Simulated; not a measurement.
Single-point calculation, with input and output: Li7CoO4

Li7CoO4 (defect cell, 12 atoms in the cell), computed with DFT, PBE, PAW, plane waves, scalar-relativistic, spin-polarised.

It belongs to a series of runs on one base structure; here: parallel moments, default search for lower states. Figures and captions count atoms from 1; the log counts them from 0 in places.

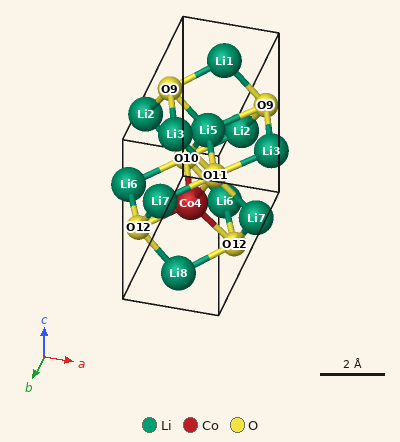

Figure 1. The structure as given in the input (ball-and-stick view of the reduced cell, seen at an oblique angle; atoms are numbered from 1 in the order of the input).

### Input
```yaml
crystal:
  lattice:
    - [0.0, 4.614, 4.614]
    - [4.614, 0.0, 4.614]
    - [2.307, 2.307, 0.0]
  atoms:
    - { symbol: Li, position: [0.13418314, 0.11685007, 0.25387343] }
    - { symbol: Li, position: [0.12703378, 0.62762373, 0.25131706] }
    - { symbol: Li, position: [0.64551296, 0.12145974, 0.23012546] }
    - { symbol: Co, position: [0.637941, 0.62313422, 0.21281839], spin: 3.0 }
    - { symbol: Li, position: [0.37458316, 0.37205422, 0.74832339] }
    - { symbol: Li, position: [0.38003936, 0.87357945, 0.7298224] }
    - { symbol: Li, position: [0.87037515, 0.37332705, 0.75347632] }
    - { symbol: Li, position: [0.87762141, 0.87915846, 0.74933257] }
    - { symbol: O, position: [0.25505114, 0.25261724, 0.51607501] }
    - { symbol: O, position: [0.25225307, 0.75129764, 0.49857423] }
    - { symbol: O, position: [0.7491331, 0.25479572, 0.48513489] }
    - { symbol: O, position: [0.7504321, 0.7414006, 0.50986598] }
magnetization:
  spin_polarized: true
hamiltonian:
  xc: pbe
  pseudopotentials: { kind: paw }
basis:
  ecutwfc: 420
kpoints:
  mp_grid: { grid: [2, 2, 4] }
scf:
  occupations: { method: fermi_dirac, width: 0.01 }
output:
  forces: true
  stress: true
  write_density: true
  write_potential: true
  elf: true
  volumetric_format: npy
```

Machine: 4 threads of Arm Neoverse V1, 24 GiB of memory available, shared host.

Run as:
```bash
dft run input.yaml --threads 4 --pin off --max-ram 9216MiB --backend cpu --events-out ev --progress --plain --runs-dir out
```

### Output
```
Engine: dft, aarch64-unknown-linux-gnu
Pseudopotentials: kind: paw
Pseudopotential: Li, paw, valence charge 3, recommended cutoff 420 eV (normal), Li.paw
Pseudopotential: Co, paw, valence charge 17, recommended cutoff 420 eV (normal), Co.paw
Pseudopotential: O, paw, valence charge 6, recommended cutoff 420 eV (normal), O.paw
Functional definition: PBE
  parameter kappa = 0.804
  parameter beta = 0.06672455060314922
  exchange = pbe_x(kappa = kappa, mu = beta*pi^2/3)
  correlation = pbe_c(beta = beta)
Crystal: 12 atoms, lattice volume = 98.227 Å³
Basis set: ecut = 420 eV, 1951 PW (Γ), exchange–correlation on 90×90×48 points (8 copies of the dense FFT grid, shifted against one another)
Bands: 45, of which v1, the nominal top of the filled ones, is band 31 counted from 1 (30 counted from 0)
Symmetry: 1 space group operations
Space group: P1 (ITA 1), of the structure as read, at distance tolerance 4.6e-5 Å
Magnetic group: BNS 1.1 (UNI 1), of the structure as read, at distance tolerance 4.6e-5 Å
k-points: 12 of 16 (time reversal used)
Non-local potential: Li, projectors of the file, l = 0: 3, l = 1: 2, l = 2: 1
Non-local potential: Co, projectors of the file, l = 0: 3, l = 1: 2, l = 2: 3, l = 3: 1
Non-local potential: O, projectors of the file, l = 0: 2, l = 1: 2, l = 2: 1
PAW form: soft (Blöchl's): semilocal exchange-correlation on the pseudo side does not see the compensation charge
PAW one-centre angular grid: Li, 110 points (default); XC on 64 Gauss nodes
PAW one-centre angular grid: Co, 590 points (default); XC on 64 Gauss nodes
PAW one-centre angular grid: O, 110 points (default); XC on 64 Gauss nodes
Initial density: superposition of atomic densities (chi_scale 0.1, normalization cell, long waves kept (reshape's long-wave potential 0.18 eV rms))
Starting moments: Σ|m| = 3 μB on 1 of 12 sites
Initial wavefunctions: pseudopotential atomic-orbital guess
Functional: x = pbe(κ = 0.804, μ = 0.2195149727645171), c = pbe(β = 0.06672455060314922)
SCF iter   1: F=—  HF=-8836.622290 eV  |F-HF|=—  |Δ(HF+E_count)|=         —  Δρ=1.62e-1 (↑6.01e-2 ↓1.62e-1)  dr2=3.26e1  dr2_m=2.64e0  M=2.000 μB ∫|m|=2.008 μB  β_m=0.30  ethr=3.10e-3  ⟨swp⟩=8.5  Hψ=5041  notcnv=0  defer=15
Mixer restart at iter 1: flushing history
preconditioner: auto → Kerker (q_TF=auto, 2.527 Å⁻¹)  [metal: Δε(μ)=0.014 eV  Ē_g=13.679 eV  σ=0.010 eV  W_gap=0.34  n_scr=30 (ndim 8)  ℏωp=23.7 eV  f_vac=0.000  D(μ)=8.73/eV (n_scr^D=92)]
spin=Collinear: Kerker preconditioning applied to the charge; magnetization (m = ρ↑ − ρ↓) channel mixes plain (no charge-response kernel on spin).
SCF iter   2: F=—  HF=-8835.991324 eV  |F-HF|=—  |Δ(HF+E_count)|=   6.31e-1  Δρ=6.24e-2 (↑1.79e-2 ↓6.24e-2)  dr2=4.71e0  dr2_m=9.03e-1  M=2.000 μB ∫|m|=2.058 μB  β_m=0.37  ethr=3.10e-3  ⟨swp⟩=3.0  Hψ=2341  notcnv=0  defer=204
preconditioner: auto → Resta (q_TF=auto, 2.527 Å⁻¹)  ε∞=4.0  [insulator: Δε(μ)=0.122 eV  Ē_g=13.768 eV  σ=0.010 eV  W_gap=0.71  n_scr=30 (ndim 8)  ℏωp=23.7 eV  f_vac=0.000  D(μ)=4.93/eV (n_scr^D=48)  ε∞_Penn≈4.0]
spin=Collinear: Resta preconditioning applied to the charge; magnetization (m = ρ↑ − ρ↓) channel mixes plain (no charge-response kernel on spin).
SCF iter   3: F=—  HF=-8836.150549 eV  |F-HF|=—  |Δ(HF+E_count)|=   1.59e-1  Δρ=2.61e-2 (↑1.74e-2 ↓2.61e-2)  dr2=1.01e0  dr2_m=2.60e-1  M=2.000 μB ∫|m|=2.091 μB  β_m=0.58  ethr=3.10e-3  ⟨swp⟩=2.1  Hψ=1512  notcnv=0  defer=198
SCF iter   4: F=—  HF=-8836.124647 eV  |F-HF|=—  |Δ(HF+E_count)|=   2.59e-2  Δρ=1.25e-2 (↑1.05e-2 ↓1.25e-2)  dr2=2.60e-1  dr2_m=2.03e-3  M=2.000 μB ∫|m|=2.154 μB  β_m=0.79  ethr=1.63e-3  ⟨swp⟩=2.3  Hψ=1707  notcnv=0  defer=198
SCF iter   5: F=—  HF=-8836.167616 eV  |F-HF|=—  |Δ(HF+E_count)|=         —  Δρ=3.57e-3 (↑2.96e-3 ↓3.57e-3)  dr2=2.46e-2  dr2_m=4.64e-4  M=2.000 μB ∫|m|=2.174 μB  β_m=0.79  ethr=4.19e-4  ⟨swp⟩=2.1  Hψ=2163  notcnv=0  defer=195
Mixer restart at iter 5: flushing history
SCF iter   6: F=—  HF=-8836.172919 eV  |F-HF|=—  |Δ(HF+E_count)|=   5.30e-3  Δρ=2.95e-3 (↑2.85e-3 ↓2.95e-3)  dr2=2.08e-2  dr2_m=2.00e-4  M=2.000 μB ∫|m|=2.165 μB  β_m=0.66  ethr=3.97e-5  ⟨swp⟩=2.5  Hψ=1989  notcnv=0  defer=195
SCF iter   7: F=—  HF=-8836.170961 eV  |F-HF|=—  |Δ(HF+E_count)|=   1.96e-3  Δρ=1.40e-3 (↑1.20e-3 ↓1.40e-3)  dr2=3.52e-3  dr2_m=6.70e-5  M=2.000 μB ∫|m|=2.174 μB  β_m=0.59  ethr=3.35e-5  ⟨swp⟩=2.2  Hψ=2162  notcnv=0  defer=195
SCF iter   8: F=—  HF=-8836.170681 eV  |F-HF|=—  |Δ(HF+E_count)|=   2.81e-4  Δρ=5.61e-4 (↑2.82e-4 ↓5.61e-4)  dr2=5.03e-4  dr2_m=5.25e-5  M=2.000 μB ∫|m|=2.171 μB  β_m=0.75  ethr=5.67e-6  ⟨swp⟩=2.1  Hψ=1450  notcnv=0  defer=195
SCF iter   9: F=—  HF=-8836.171027 eV  |F-HF|=—  |Δ(HF+E_count)|=   3.46e-4  Δρ=2.99e-4 (↑9.49e-5 ↓2.99e-4)  dr2=5.66e-5  dr2_m=1.87e-5  M=2.000 μB ∫|m|=2.170 μB  β_m=0.88  ethr=8.12e-7  ⟨swp⟩=2.0  Hψ=1570  notcnv=0  defer=195
SCF iter  10: F=—  HF=-8836.171072 eV  |F-HF|=—  |Δ(HF+E_count)|=   4.48e-5  Δρ=2.37e-4 (↑5.83e-5 ↓2.37e-4)  dr2=2.42e-5  dr2_m=1.19e-5  M=2.000 μB ∫|m|=2.169 μB  β_m=0.94  ethr=9.12e-8  ⟨swp⟩=2.0  Hψ=1825  notcnv=0  defer=195
SCF iter  11: F=—  HF=-8836.171131 eV  |F-HF|=—  |Δ(HF+E_count)|=   5.92e-5  Δρ=1.80e-4 (↑4.72e-5 ↓1.80e-4)  dr2=1.02e-5  dr2_m=7.28e-6  M=2.000 μB ∫|m|=2.169 μB  β_m=0.85  ethr=3.90e-8  ⟨swp⟩=2.0  Hψ=1825  notcnv=0  defer=195
SCF iter  12: F=—  HF=-8836.171176 eV  |F-HF|=—  |Δ(HF+E_count)|=   4.50e-5  Δρ=9.96e-5 (↑6.95e-5 ↓9.96e-5)  dr2=4.45e-6  dr2_m=4.03e-6  M=2.000 μB ∫|m|=2.169 μB  β_m=0.98  ethr=1.64e-8  ⟨swp⟩=2.2  Hψ=1829  notcnv=0  defer=195
SCF iter  13: F=—  HF=-8836.171178 eV  |F-HF|=—  |Δ(HF+E_count)|=   2.22e-6  Δρ=9.83e-5 (↑3.10e-5 ↓9.83e-5)  dr2=6.70e-6  dr2_m=1.71e-6  M=2.000 μB ∫|m|=2.170 μB  β_m=0.94  ethr=7.18e-9  ⟨swp⟩=2.0  Hψ=1825  notcnv=0  defer=195
SCF iter  14: F=—  HF=-8836.171186 eV  |F-HF|=—  |Δ(HF+E_count)|=   7.40e-6  Δρ=6.35e-5 (↑1.31e-5 ↓6.35e-5)  dr2=2.30e-6  dr2_m=8.34e-7  M=2.000 μB ∫|m|=2.171 μB  β_m=0.91  ethr=7.18e-9  ⟨swp⟩=2.0  Hψ=1825  notcnv=0  defer=195
SCF iter  15: F=—  HF=-8836.171187 eV  |F-HF|=—  |Δ(HF+E_count)|=   1.25e-6  Δρ=2.18e-5 (↑1.71e-5 ↓2.18e-5)  dr2=8.09e-7  dr2_m=3.16e-8  M=2.000 μB ∫|m|=2.171 μB  β_m=0.80  ethr=3.71e-9  ⟨swp⟩=2.0  Hψ=1825  notcnv=0  defer=195
SCF iter  16: F=—  HF=-8836.171187 eV  |F-HF|=—  |Δ(HF+E_count)|=   7.10e-8  Δρ=1.42e-5 (↑8.70e-6 ↓1.42e-5)  dr2=3.09e-7  dr2_m=1.43e-8  M=2.000 μB ∫|m|=2.172 μB  β_m=0.82  ethr=1.30e-9  ⟨swp⟩=2.1  Hψ=1497  notcnv=0  defer=195
SCF iter  17: F=—  HF=-8836.171187 eV  |F-HF|=—  |Δ(HF+E_count)|=   9.82e-9  Δρ=5.28e-6 (↑1.16e-6 ↓5.28e-6)  dr2=1.40e-8  dr2_m=6.00e-9  M=2.000 μB ∫|m|=2.172 μB  β_m=0.91  ethr=4.99e-10  ⟨swp⟩=2.0  Hψ=1813  notcnv=0  defer=195
SCF iter  18: F=-8836.171187 eV  HF=-8836.171187 eV  |F-HF|=6.58e-9  |Δ(HF+E_count)|=   1.28e-8  Δρ=3.51e-6 (↑1.83e-6 ↓3.51e-6)  dr2=1.19e-8  dr2_m=1.94e-9  M=2.000 μB ∫|m|=2.172 μB  ethr=2.25e-11  ⟨swp⟩=12.4  Hψ=7846  notcnv=0
SCF 1 converged in 18 iterations: F = -8836.171187 eV  dr2 = 1.19e-8
  greatest PAW one-centre occupation: 1.004 electrons in one spin orbital (limit 2), on the Co atom at site 3 (counted from 0), in its partial waves of l = 1
```

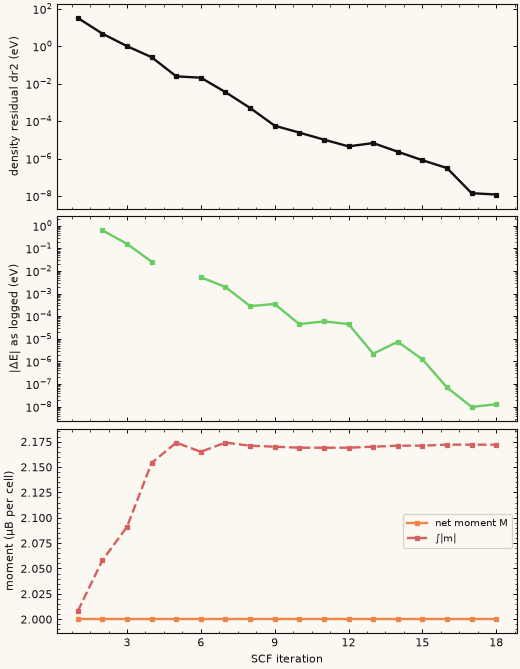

Figure 2. Convergence of the self-consistent field: density residual dr2, size of the energy change and magnetic moment against the SCF iteration. The residual falls almost steadily, with no more than small rises. The net moment stays at 2.0 μB per cell.

```
SCF converged after 18 iterations
Magnetization: 2.0000 μB (32.0000 up, 30.0000 down)
Absolute magnetization: 2.1718 μB (∫|ρ↑−ρ↓|, with the PAW one-centre terms)
Spin contamination: 0.0444 ħ² per cell (⟨S²⟩ above its minimum at these occupations)
Per-site moments (μB) at R_I (Å): [(-0.0005882517192594571, 0.803436268996113), (-0.0008062673976924105, 0.8186994743541288), (-0.000499873814613201, 0.8021006261283666), (1.6638589222524764, 0.7725273828957826), (-0.0017933662480857004, 0.7804102833620938), (-0.003974481421443549, 0.8038535085282627), (-0.003782427453388621, 0.8040530878251968), (0.001288219674639428, 0.8233796070204414), (-0.0003198949572312661, 0.7804102833620938), (0.03804845532506545, 0.803436268996113), (0.036676207713822476, 0.8021006261283666), (0.11943370578074468, 0.7725273828957826)]
Free energy (F): -8836.171187 eV
Harris-Foulkes:  -8836.171187 eV  (|F-HF|=6.58e-9)
Internal energy: -8836.169891 eV  (E = F + TS)
E sigma→0 (E₀):  -8836.170539 eV
Entropy (-TS):   -0.001296 eV (-0.108 meV/atom)
Fermi energy:    8.371128 eV
--- Per-component energies (eV) ---
  E_band       = -967.255887
  E_kinetic    = 1322.640369
  E_local      = -6707.354408  (includes V_loc(G=0)·N_el)
  E_nonlocal   = 431.433756
  E_hartree    = 2704.173086
  E_xc         = -535.626895
  E_vxc        = -687.133990  (∫ρ·V_xc dr)
  E_paw        = -2304.114741  (= ΣΔE_a)
  E_vpaw       = -735.205772  (= ΣTr[D̂ρ^β])
  E_aug_tail   = 0.010348  (compensation charges beyond the density's cutoff)
  E_ewald      = -3747.331405
  E_smearing   = -0.001296  (= −TS)
  E_closure    = -0.000000  (closes the sum)
  Σ components = -8836.171187   (vs F -8836.171187, Δ=0.00e0)
--- Forces (eV/Å), atoms counted from 1 ---
  atom   1  Li     0.08485715    -0.21907727     0.36680848
  atom   2  Li    -0.30028366     0.27401320    -0.10881706
  atom   3  Li     0.52954786    -0.45147569    -0.45637461
  atom   4  Co     0.94785058     0.00257212    -0.36720358
  atom   5  Li     0.17705872     0.16800908     0.02622206
  atom   6  Li     0.31572301    -0.05062517     0.06548852
  atom   7  Li    -0.56230907     0.27469288     0.32365985
  atom   8  Li    -0.13964721     0.08786300     0.11267387
  atom   9  O     -0.47363684    -0.32411651    -0.35993255
  atom  10  O      0.73721327    -0.67992884    -0.66820928
  atom  11  O     -0.99430981     1.46412870    -0.98805002
  atom  12  O     -0.32206827    -0.54605256     2.05374643
  max |Σ_I F_I| component: 1.21e-5 eV/Å
--- Stress (GPa, compression-positive) ---
        7.962852       0.223602       0.071425
        0.223620       7.674663      -1.184063
        0.071452      -1.184119       8.002642
  P = ⅓ Tr σ = 7.8801 GPa (78.801 kbar)
--- Band table (eV; the first three rows and the last of 24) ---
  k-point 0 ↑: bands = ["-87.4870", "-50.9479", "-50.8268", "-50.7461", "-38.6647", "-38.3306", "-38.1050", "-38.0474", "-37.9929", "-37.8952", "-37.6614", "-12.0434", "-11.1736", "-10.8989", "-10.1957", "0.8297", "1.4224", "1.7349", "2.1113", "2.6597", "2.7917", "3.1475", "3.2204", "3.6789", "4.4949", "4.5113", "4.6789", "6.5473", "6.6589", "7.0286", "7.1355", "7.7527", "9.0435", "10.0264", "13.2338", "13.8501", "13.8926", "14.5053", "16.4753", "16.5360", "16.7486", "16.8085", "16.9009", "17.2089", "17.2221"]
  k-point 1 ↑: bands = ["-87.4867", "-50.9521", "-50.8263", "-50.7468", "-38.6522", "-38.3335", "-38.0939", "-38.0402", "-37.9860", "-37.9104", "-37.6641", "-11.9466", "-11.1577", "-10.8737", "-10.1736", "1.0385", "1.5552", "1.7489", "2.1423", "2.5492", "2.7777", "2.8555", "3.1047", "3.3239", "3.8419", "4.2017", "4.2371", "6.2351", "6.4435", "6.8499", "7.0737", "7.2219", "10.5637", "11.2601", "11.8647", "12.0858", "15.3583", "15.8735", "16.0155", "16.3515", "17.0389", "17.1387", "17.4865", "17.6403", "17.8357"]
  k-point 2 ↑: bands = ["-87.4865", "-50.9564", "-50.8258", "-50.7474", "-38.6398", "-38.3367", "-38.0871", "-38.0105", "-37.9931", "-37.9298", "-37.6667", "-11.8527", "-11.1384", "-10.8461", "-10.1442", "0.6046", "1.5041", "2.0267", "2.2408", "2.5055", "2.5265", "2.6547", "2.9137", "3.4048", "3.7757", "4.0867", "4.1964", "6.0953", "6.2808", "6.5117", "6.9414", "7.1336", "9.8908", "10.1340", "12.9994", "13.8648", "13.9329", "14.3267", "16.6944", "16.8592", "16.9359", "17.1785", "18.0072", "18.0928", "18.3243"]
  k-point 11 ↓: bands = ["-85.3458", "-48.8007", "-48.7397", "-48.7161", "-38.6376", "-38.3383", "-38.0895", "-38.0151", "-37.9957", "-37.9365", "-37.6699", "-11.6362", "-11.0723", "-10.7727", "-10.1428", "1.1202", "2.1119", "2.1914", "2.2983", "2.3894", "2.6048", "2.9030", "2.9795", "3.2613", "3.5387", "3.6034", "4.2172", "7.6779", "7.8169", "7.8926", "8.3717", "8.5195", "11.6449", "12.4053", "12.6125", "13.0856", "14.6731", "14.8284", "15.0638", "15.1431", "17.2136", "17.9153", "18.1191", "18.1788", "18.4510"]
```

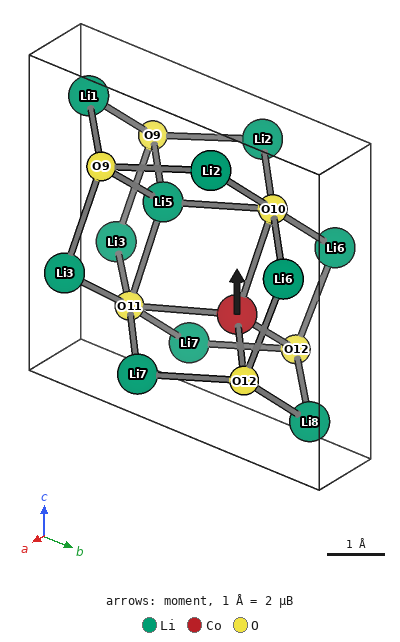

Figure 3. Magnetic moments of the sites as black arrows (ball-and-stick view of the reduced cell, seen slightly off an axis; atoms are numbered from 1 in the order of the input); small moments hardly show. The run is collinear, so the axis drawn is arbitrary. Site moments: Co4 (1.66 μB); O12 (0.12 μB). They are counted near the atoms and needn't add up to the moment of the cell.

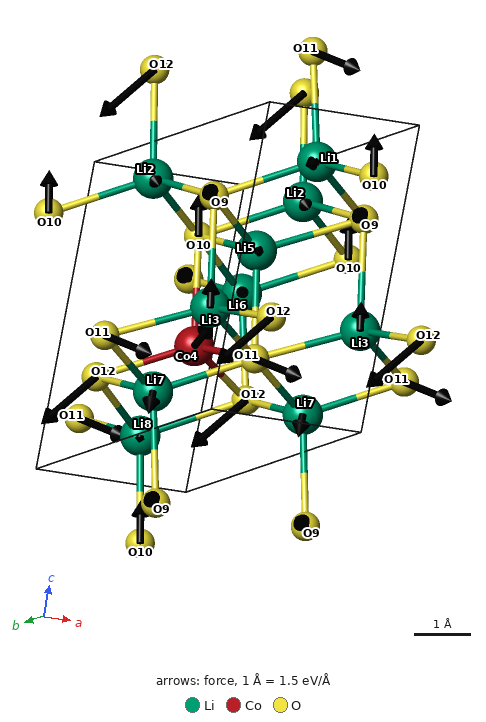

Figure 4. Forces on the atoms as black arrows (ball-and-stick view of the reduced cell, seen at an oblique angle; bonded neighbours outside the cell are drawn too; atoms are numbered from 1 in the order of the input). The largest act on O12 (2.15 eV/Å); O11 (2.03 eV/Å); O10 (1.21 eV/Å); Co4 (1.02 eV/Å), among others. 

### Summary

- outcome: converged
- electrons treated: 62
- free energy: −8836.1712 eV
- Fermi energy: 8.371 eV
- net moment of the cell: 2.00 μB
- integrated absolute moment: 2.17 μB
- pressure: 7.88 GPa
- largest force (length of the vector): 2.149 eV/Å
- wall time: 6.6 s (CPU time 24 s)
- peak memory: 0.46 GiB

The k-point mesh is coarse for a cell of this size, so the results may not be converged.
